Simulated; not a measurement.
Single-point calculation of GePbS2

The run: single-point calculation of GePbS2 (4 atoms in the cell). Method and program: DFT, r2SCAN, plane waves, PAW, no spin polarisation.

The structure was built on a prototype by a generator; it need not be a known phase. The geometry comes from this level: r2SCAN. It belongs to a series of runs on one base structure; here: accuracy = high.

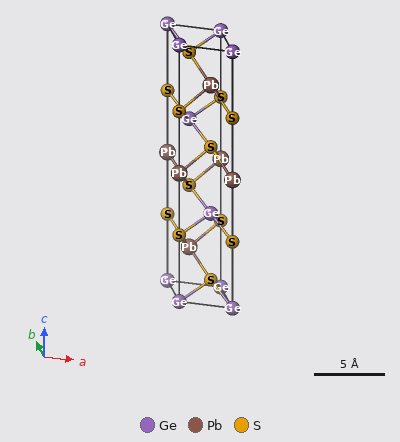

*The input geometry (ball-and-stick view of the cell 3 times as large as that of the calculation, set on its symmetry axes, seen at an oblique angle). An atom can appear more than once, as a periodic image.*

Input:
```yaml
crystal:
  lattice:
    - [2.0046970688, 1.1574123923, 6.6252422554]
    - [-2.0046970688, 1.1574123923, 6.6252422554]
    - [0.0, -2.3148247846, 6.6252422554]
  atoms:
    - { symbol: Ge, position: [1.0, 0.0, 0.0] }
    - { symbol: Pb, position: [0.5, 0.5, 0.5] }
    - { symbol: S, position: [0.2589414227, 0.2589414227, 0.2589414227] }
    - { symbol: S, position: [0.7410585773, 0.7410585773, 0.7410585773] }
kpoints:
  mp_grid: { grid: [6, 6, 6] }
hamiltonian:
  xc: r2scan
scf:
  occupations: { method: fermi_dirac, width: 0.02 }
  n_extra_bands: 5
output:
  forces: true
  stress: true
  eigenvalues: true
accuracy: high
```

Launched with:
```bash
dft run input.yaml --threads 4 --pin off --max-ram 3686MiB --backend cpu --events-out ev --progress --plain --runs-dir out
```

What the program printed:
```
basis.fft_grid_basis auto: the FFT boxes are laid along the combinations [[1, 0, -1], [0, 1, -1], [0, 0, 1]] of the cell's own vectors, 4.009, 4.009 and 7.018 Å long. The dense box has 36×36×60 points. Along the cell's own vectors, as sized, it would have 60×60×60, 2.78 times as many. Of the 12 symmetry operations that the crystal satisfies within crystal.symmetry.tolerance (time reversal apart; of a slab, those that keep its plane) the dense box along the cell's own vectors carries 12, and the one as laid loses 8 of those. basis.fft_grid_basis: typed keeps the cell's own vectors: state it where this run's energies or levels are differenced outside the engine with another run's, or held beside a run that keeps those vectors.
scf.n_extra_bands = 5 over 20 filled bands (N_el = 40.0): the run solves 25 bands
Engine: dft, aarch64-unknown-linux-gnu
Pseudopotentials: kind: paw
Pseudopotential: Ge, paw, valence charge 14, recommended cutoff 500 eV (meta_gga), Ge.paw
Pseudopotential: Pb, paw, valence charge 14, recommended cutoff 500 eV (meta_gga), Pb.paw
Pseudopotential: S, paw, valence charge 6, recommended cutoff 500 eV (meta_gga), S.paw
Functional definition: r2SCAN
  parameter k0 = 0.174
  parameter k1 = 0.065
  parameter a1 = 4.9479
  exchange = r2scan_x(k0 = k0, k1 = k1, a1 = a1)
  correlation = r2scan_c
Crystal: 4 atoms, lattice volume = 92.234 Å³
Basis set: ecut = 500 eV, 2365 PW (Γ), FFT grids on a1−a3, a2−a3, a3, exchange–correlation on 180×180×300 points (125 copies of the dense FFT grid, shifted against one another)
Bands: 25, of which v1, the nominal top of the filled ones, is band 20 counted from 1 (19 counted from 0)
Symmetry: 12 space group operations
Space group: R-3m (ITA 166), of the structure as read, at distance tolerance 4.5e-5 Å
k-points: 32 of 216
Non-local potential: Ge, projectors of the file, l = 0: 2, l = 1: 2, l = 2: 3, l = 3: 1
Non-local potential: Pb, projectors of the file, l = 0: 2, l = 1: 2, l = 2: 2, l = 3: 2
Non-local potential: S, projectors of the file, l = 0: 2, l = 1: 2, l = 2: 2
PAW form: soft (Blöchl's): semilocal exchange-correlation on the pseudo side does not see the compensation charge
PAW frozen core: Ge, regenerated for the run's functional (the file was generated under x = pbe(κ = 0.804, μ = 0.2195149727645171), c = pbe(β = 0.06672455060314922))
PAW frozen core: Pb, regenerated for the run's functional (the file was generated under x = pbe(κ = 0.804, μ = 0.2195149727645171), c = pbe(β = 0.06672455060314922))
PAW frozen core: S, regenerated for the run's functional (the file was generated under x = pbe(κ = 0.804, μ = 0.2195149727645171), c = pbe(β = 0.06672455060314922))
PAW one-centre angular grid: Ge, 590 points (default); XC on 160 Gauss nodes
PAW one-centre angular grid: Pb, 590 points (default); XC on 160 Gauss nodes
PAW one-centre angular grid: S, 302 points (default); XC on 160 Gauss nodes
Initial density: superposition of atomic densities (neutral atoms: chi_scale 0, normalization atom), corrected by the library's trained network
Initial wavefunctions: pseudopotential atomic-orbital guess
Functional: x = r2scan, c = r2scan; τ floored in thin density (d = 2e-4 eV/Å³)
SCF iter   1: F=—  HF=-18036.848696 eV  |F-HF|=—  |Δ(HF+E_count)|=         —  Δρ=5.96e-3  dr2=2.39e-2  dr2_τ=4.88e-3  ethr=1.77e-3  ⟨swp⟩=7.2  Hψ=4032  notcnv=0
preconditioner: auto → Resta (q_TF=auto, 2.374 Å⁻¹)  ε∞=3.6  [insulator: Δε(μ)=0.273 eV  Ē_g=13.200 eV  σ=0.020 eV  W_gap=1.00  n_scr=22 (ndim 8)  ℏωp=21.2 eV  f_vac=0.000  D(μ)=0.00/eV (n_scr^D=0)  ε∞_Penn≈3.6]
SCF iter   2: F=—  HF=-18036.865794 eV  |F-HF|=—  |Δ(HF+E_count)|=   1.71e-2  Δρ=2.83e-3  dr2=6.89e-3  dr2_τ=1.54e-4  ethr=5.97e-5  ⟨swp⟩=2.0  Hψ=1826  notcnv=0  defer=30
SCF iter   3: F=—  HF=-18036.865560 eV  |F-HF|=—  |Δ(HF+E_count)|=   2.34e-4  Δρ=1.11e-3  dr2=9.04e-4  dr2_τ=3.06e-5  ethr=1.72e-5  ⟨swp⟩=3.0  Hψ=1529  notcnv=0  defer=30
SCF iter   4: F=—  HF=-18036.865598 eV  |F-HF|=—  |Δ(HF+E_count)|=   3.79e-5  Δρ=2.67e-4  dr2=4.81e-5  dr2_τ=2.28e-6  ethr=2.26e-6  ⟨swp⟩=2.2  Hψ=1392  notcnv=0  defer=30
SCF iter   5: F=—  HF=-18036.865497 eV  |F-HF|=—  |Δ(HF+E_count)|=   1.01e-4  Δρ=6.00e-5  dr2=3.02e-6  dr2_τ=1.53e-7  ethr=1.20e-7  ⟨swp⟩=3.0  Hψ=1434  notcnv=0  defer=30
SCF iter   6: F=—  HF=-18036.865499 eV  |F-HF|=—  |Δ(HF+E_count)|=   1.23e-6  Δρ=1.73e-5  dr2=2.49e-7  dr2_τ=2.73e-8  ethr=7.54e-9  ⟨swp⟩=3.0  Hψ=1410  notcnv=0  defer=30
iter 7 met the thresholds in force, and the SCF goes on for the forces or the stress (scf.convergence.dr2_threshold)
SCF iter   7: F=-18036.865499 eV  HF=-18036.865499 eV  |F-HF|=6.40e-10  |Δ(HF+E_count)|=   9.61e-8  Δρ=3.61e-6  dr2=9.94e-9  dr2_τ=2.64e-10  ethr=2.50e-10  ⟨swp⟩=9.0  Hψ=3656  notcnv=0
SCF iter   8: F=—  HF=-18036.865499 eV  |F-HF|=—  |Δ(HF+E_count)|=   2.19e-9  Δρ=5.71e-7  dr2=6.84e-10  dr2_τ=1.27e-11  ethr=2.49e-11  ⟨swp⟩=2.0  Hψ=1251  notcnv=0
SCF iter   9: F=-18036.865499 eV  HF=-18036.865499 eV  |F-HF|=1.46e-11  |Δ(HF+E_count)|=    0.00e0  Δρ=2.03e-7  dr2=3.17e-11  dr2_τ=1.28e-12  ethr=1.00e-12  ⟨swp⟩=3.4  Hψ=3489  notcnv=0
SCF 1 converged in 9 iterations: F = -18036.865499 eV  dr2 = 3.17e-11
  greatest PAW one-centre occupation: 0.998 electrons in one spin orbital (limit 2), on the Ge atom at site 0 (counted from 0), in its partial waves of l = 2
```

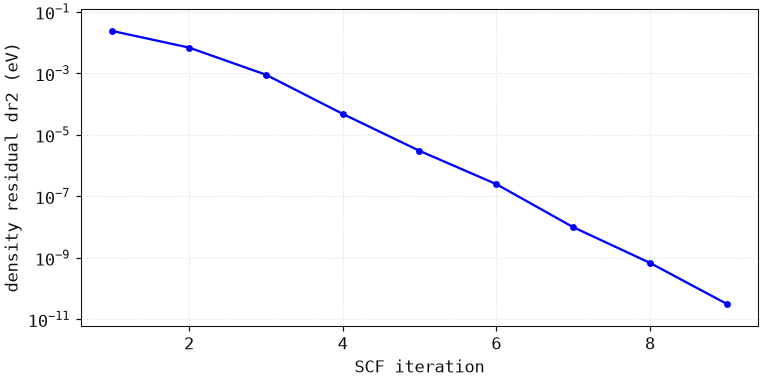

*Convergence of the self-consistent field: density residual dr2 against the SCF iteration.*

The residual falls at every step.

```
SCF converged after 9 iterations
Free energy (F): -18036.865499 eV
Harris-Foulkes:  -18036.865499 eV  (|F-HF|=1.46e-11)
Internal energy: -18036.865491 eV  (E = F + TS)
E sigma→0 (E₀):  -18036.865495 eV
Entropy (-TS):   -0.000008 eV (-0.002 meV/atom)
Fermi energy:    8.664126 eV
--- Per-component energies (eV) ---
  E_band       = -220.592136
  E_kinetic    = 606.984306
  E_local      = -3752.464132  (includes V_loc(G=0)·N_el)
  E_nonlocal   = 821.106055
  E_hartree    = 1571.573745
  E_xc         = -460.579882
  E_vxc        = -401.378957  (∫ρ·V_xc dr)
  E_paw        = -13676.982526  (= ΣΔE_a)
  E_vpaw       = -661.237911  (= ΣTr[D̂ρ^β])
  E_aug_tail   = 0.000037  (compensation charges beyond the density's cutoff)
  E_vtau       = 23.250874  (kinetic-family band-sum trace: ∫τ·v_τ [+ j·A + Jᵃ·Aᵃ] dr)
  E_ewald      = -3146.163296
  E_core_change = -0.339797  (= ΣΔE_core)
  E_smearing   = -0.000008  (= −TS)
  E_closure    = 0.000000  (closes the sum)
  Σ components = -18036.865499   (vs F -18036.865499, Δ=0.00e0)
--- Forces (eV/Å), atoms counted from 1 ---
  atom   1  Ge     0.00000000     0.00000000     0.00000000
  atom   2  Pb    -0.00000000     0.00000000     0.00000000
  atom   3  S      0.00000000    -0.00000000     0.00177049
  atom   4  S      0.00000000     0.00000000    -0.00177049
  max |Σ_I F_I| component: 4.21e-30 eV/Å
--- Stress (GPa, compression-positive) ---
       -0.004814       0.000000       0.000000
        0.000000      -0.004814       0.000000
        0.000000       0.000000      -0.020113
  P = ⅓ Tr σ = -0.0099 GPa (-0.099 kbar)
--- Band table (eV; the first three rows and the last of 32) ---
  k-point 0: bands = ["-17.2116", "-17.2116", "-17.2096", "-17.2054", "-17.2054", "-9.3723", "-9.3723", "-9.3394", "-9.3034", "-9.3034", "-6.4570", "-4.9608", "-1.1614", "2.7726", "5.8384", "5.8454", "5.8454", "6.1502", "6.1502", "8.4949", "8.9223", "10.0389", "10.0389", "13.5996", "13.7476"]
  k-point 1: bands = ["-17.2129", "-17.2112", "-17.2089", "-17.2055", "-17.2046", "-9.3854", "-9.3531", "-9.3286", "-9.3230", "-9.3066", "-6.2065", "-4.8298", "-0.8682", "1.8182", "4.5477", "5.4937", "5.7787", "5.9379", "6.7604", "7.3401", "10.0693", "10.6666", "11.2514", "12.2017", "13.0249"]
  k-point 2: bands = ["-17.2157", "-17.2108", "-17.2081", "-17.2051", "-17.2026", "-9.4265", "-9.3534", "-9.3197", "-9.3076", "-9.2998", "-5.5308", "-4.6117", "-0.3469", "0.4772", "3.1299", "4.9717", "5.3438", "5.5421", "6.1437", "6.8669", "10.4225", "11.2986", "11.6892", "12.4273", "12.5092"]
  k-point 31: bands = ["-17.2116", "-17.2116", "-17.2096", "-17.2054", "-17.2054", "-9.3723", "-9.3723", "-9.3381", "-9.3033", "-9.3033", "-6.0242", "-5.6928", "0.2701", "1.0794", "5.9529", "5.9529", "5.9673", "5.9673", "6.9084", "7.5824", "10.3549", "10.9361", "10.9361", "11.5592", "12.0270"]
```

Key numbers:

```json
{"quantity": "outcome", "value": "converged"}
{"quantity": "space group (tolerance 0.01 Å)", "value": "R-3m (166)"}
{"quantity": "electrons treated", "value": "40"}
{"quantity": "free energy", "value": "−18036.8655 eV"}
{"quantity": "Fermi energy", "value": "8.664 eV"}
{"quantity": "band gap", "value": "0.28 eV"}
{"quantity": "pressure", "value": "−0.01 GPa"}
{"quantity": "largest force (length of the vector)", "value": "0.002 eV/Å"}
{"quantity": "hardware", "value": "4 threads of Arm Neoverse N1, 112 GiB of memory available, shared host"}
{"quantity": "wall time", "value": "8.2 s (CPU time 31 s)"}
{"quantity": "peak memory", "value": "1.1 GiB"}
```

Remarks:

Settings chosen away from the usual ones: accuracy = high. Spin–orbit coupling is left out, which matters for Pb.
